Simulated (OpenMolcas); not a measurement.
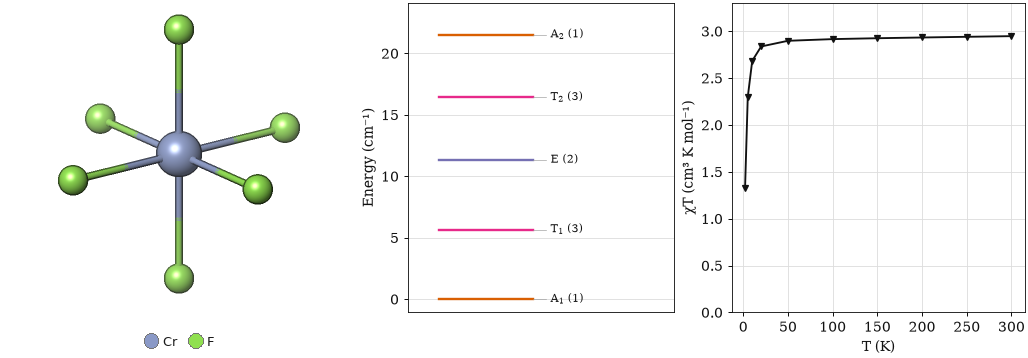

Cr²⁺ (3d⁴) as a dopant in Cs₂NaYF₆, a cluster with its 6 nearest F⁻ at 2.178 Å (octahedron) embedded in model potentials and point charges; the geometry was set, not optimised, and its levels and susceptibility. Labels give the representation in O, Td, D4 or D3 as the site allows (double group for half-integer spin) where it could be assigned and, in brackets, the degeneracy; spin-free states, where drawn, share the zero of the spin-orbit levels. The calculation used state-averaged CASSCF, active space 4 electrons in the shell 3d, basis ANO-RCC-VTZP on the metal and ANO-RCC-VDZP on the ligands, DKH2 scalar Hamiltonian, spin-orbit coupling by RASSI with atomic mean-field integrals (OpenMolcas). Powder susceptibility by Van Vleck's formula.

> Give the ground level and the first gap.

The ground level is A₁, non-degenerate, 100 % from states of spin multiplicity 5. The next level lies at 5.7 cm⁻¹ (T₁). χT is 1.33 cm³ K mol⁻¹ at 2 K and 2.95 at 300 K, an effective moment of 4.86 μB. The active orbitals hold 95 to 98 % metal character (Löwdin), and the Mulliken charge of the metal is +1.63.

Note: orbital doublet at a regular site, Jahn-Teller distortion not allowed for; small active space favours high spin, ground spin may be wrong; the geometry is set by hand, with no relaxation and no charge compensation.

The OpenMolcas run behind this (15 atoms in its input) took 40 s of wall time on one thread of Arm Neoverse V2. The command was `OMP_NUM_THREADS=1 MOLCAS_MEM=2457 MOLCAS_PROJECT=a pymolcas a.inp > a.log`. The host was shared with other jobs, which can slow a run.
